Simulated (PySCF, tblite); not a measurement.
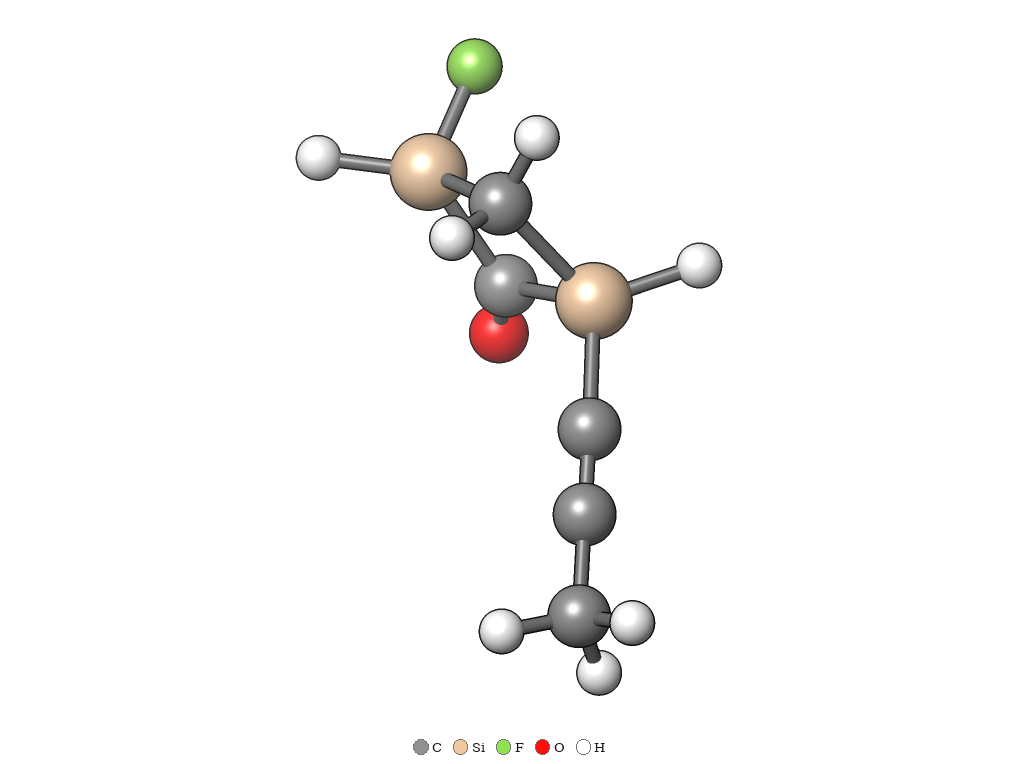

The picture shows a molecular structure as a ball-and-stick model.

The geometry was computed by an optimisation with GFN2-xTB. A GFN2-xTB frequency run at this geometry shows a minimum.

Question: Give the formula.

Answer: C₅H₇FOSi₂, 16 atoms: 5 carbon, 7 hydrogen, 1 fluorine, 1 oxygen and 2 silicon.

Question: How many bonds of each kind are drawn?

Answer: 5 C–Si, 5 C–H, 2 C–C, 2 Si–H, 1 F–Si, 1 C–O.

Question: Name some functional groups or characteristic bonds that it holds.

Answer: Among them: alkyne, Si–H bond.

Question: Describe its rings.

Answer: Independent rings (smallest set): 1 of 4 members.

The parts below concern this one geometry. Atoms keep their numbers from picture to picture.

**Geometry**

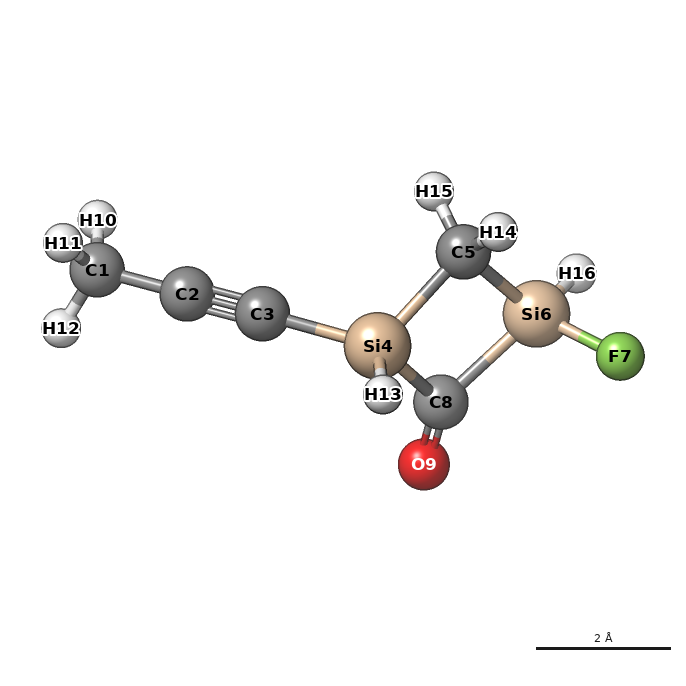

Numbered structure. A GFN2-xTB frequency run at this geometry shows a minimum.

List the bonds and their lengths.

| bond | length (Å) | order |
| --- | --- | --- |
| C1–C2 | 1.444 | single |
| C1–H10 | 1.090 | single |
| C1–H11 | 1.090 | single |
| C1–H12 | 1.090 | single |
| C2–C3 | 1.207 | triple |
| C3–Si4 | 1.838 | single |
| Si4–C5 | 1.929 | single |
| Si4–C8 | 1.970 | single |
| Si4–H13 | 1.463 | single |
| C5–Si6 | 1.907 | single |
| C5–H14 | 1.087 | single |
| C5–H15 | 1.088 | single |
| Si6–F7 | 1.620 | single |
| Si6–C8 | 1.955 | single |
| Si6–H16 | 1.448 | single |
| C8–O9 | 1.204 | double |

**Electronic properties**

A GFN2-xTB frequency run at this geometry shows a minimum. Method: PBE0/pcSseg-1, gas phase (PySCF 2.14.0).

Question: Estimate the HOMO–LUMO gap.

Answer: 3.93 eV.

Question: What is the dipole moment?

Answer: 4.07 D.

Question: Estimate the HOMO energy (Kohn–Sham orbital).

Answer: −6.19 eV.

**Charges**

The questions are on Mulliken charges. A GFN2-xTB frequency run at this geometry shows a minimum. Level of theory: PBE0/pcSseg-1, gas phase (PySCF 2.14.0).

Question: Which atom carries the highest charge (most positive or least negative)?

Answer: Si6 (1.05 e).

Question: And the lowest?

Answer: C5 (−0.89 e).

List the Mulliken charges.

```
atom  value (e)
  C1      −0.16
  C2      −0.10
  C3      −0.44
 Si4       0.82
  C5      −0.89
 Si6       1.05
  F7      −0.42
  C8      −0.24
  O9      −0.29
 H10       0.16
 H11       0.16
 H12       0.16
 H13      −0.05
 H14       0.18
 H15       0.18
 H16      −0.10
```

**Quadrupole coupling**

A GFN2-xTB frequency run at this geometry shows a minimum. Electric field gradients from the ground-state density, PBE0/pcSseg-1 (PySCF 2.14.0), non-relativistic apart from any core potentials.

Give the largest field-gradient component, the quadrupole coupling constant and the asymmetry for 17O at O9 (Q = −25.6 mb), 2H at H10 (Q = 2.86 mb), 2H at H11 (Q = 2.86 mb), 2H at H12 (Q = 2.86 mb), 2H at H13 (Q = 2.86 mb).

| atom | V_zz (a.u.) | e²qQ/h (MHz) | η |
| --- | --- | --- | --- |
| O9 | −2.094 | 12.59 | 0.76 |
| H10 | 0.308 | 0.207 | 0.03 |
| H11 | 0.307 | 0.207 | 0.03 |
| H12 | 0.307 | 0.207 | 0.03 |
| H13 | 0.162 | 0.109 | 0.02 |

**Ring current**

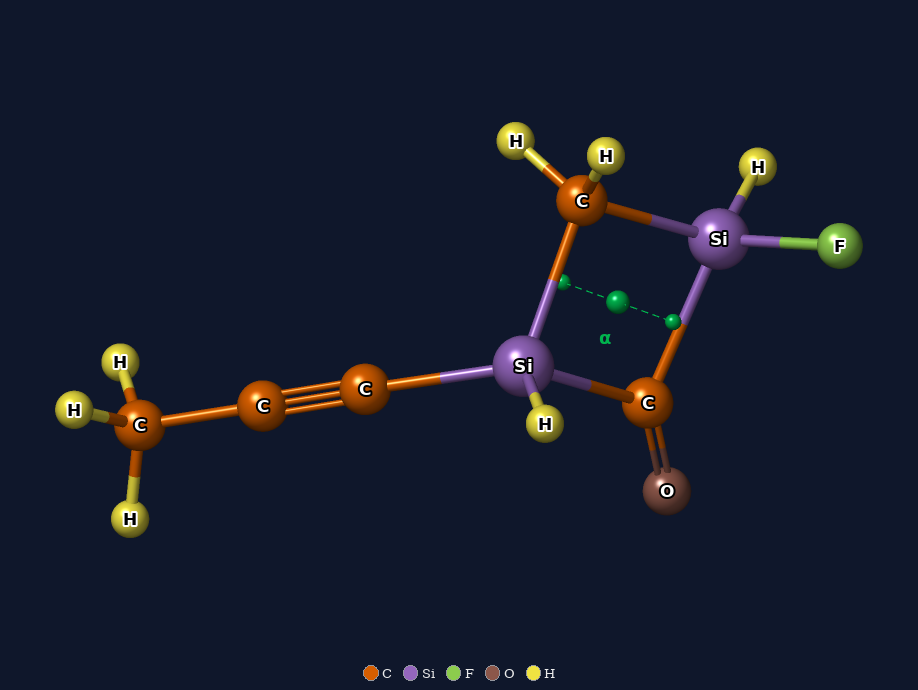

The small points mark where nucleus-independent chemical shifts (NICS) were computed: at the centre of each lettered ring and 1 Å above and below it. A GFN2-xTB frequency run at this geometry shows a minimum. Method: GIAO PBE0/pcSseg-1 NMR shielding, non-relativistic, gas phase (PySCF 2.14.0).

Give NICS(0), NICS(1) and the out-of-plane component NICS(1)zz for each ring (means of the two sides).

```tsv
ring	members	NICS(0)	NICS(1)	NICS(1)zz
α	C2Si2	13.7	1.0	−1.4
```

Values in ppm.

Mulliken values depend strongly on the basis set and can even reverse the polarity of a bond. The geometry is semi-empirical. Around Si such bond lengths and angles can be off by a tenth of an ångström or more and by several degrees, and values that hang on the shape move with them.

Wall-clock with 16 atoms in the input: PBE0/pcSseg-1 NMR shielding in PySCF, 55 s, on one thread of Arm Neoverse V1. The hosts were shared with other jobs.
